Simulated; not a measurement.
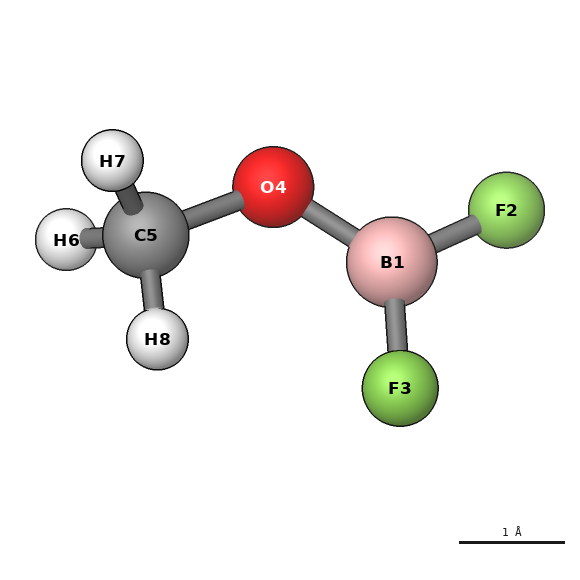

Orthographic view with a scale bar. The computed structure is the end point of a PBE0-D4/def2-TZVP optimisation.

Reconstruct the coordinates (Å) as seen: x to the right, y up, z towards the viewer, origin at the mean of the atomic positions.

```xyz
8
CH3BF2O
B    1.29  -0.09  -0.32
F    2.38   0.41  -0.87
F    1.37  -1.29   0.24
O    0.16   0.63  -0.35
C   -1.06   0.17   0.22
H   -1.81   0.13  -0.57
H   -1.38   0.88   0.98
H   -0.95  -0.82   0.67
```

Cost: the PBE0-D4/def2-TZVP relaxation behind this (8 atoms in its input) needed 51 s of wall time on 4 threads of Intel Xeon at 2.5 GHz. The host was shared, and the program was a development build.
